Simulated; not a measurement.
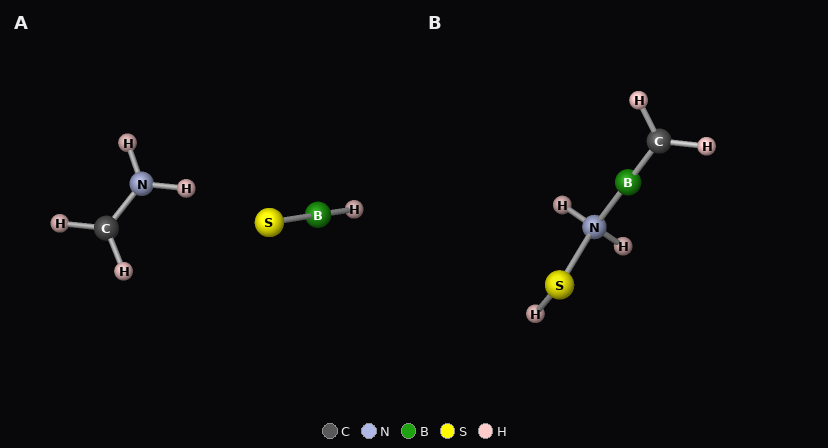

2 stationary structures of one formula. The species has charge +1 and is a spin singlet. Geometries: PBE0-D4/def2-TZVP. Electronic energies: RHF-CCSD(T) (frozen core)/def2-TZVPP, without zero-point energy. No frequency run is at hand to confirm each as a minimum. Each is one conformer, not always the lowest.

### Which is lowest in energy, and by how much?

A is lowest; B lies 226.7 kJ/mol above it.

Run times: of two timed runs behind this (CCSD(T)/def2-TZVPP), the shorter took 64 s of wall time and the longer 66 s, on 2 threads of Arm Neoverse V1. Shared hosts; development build.
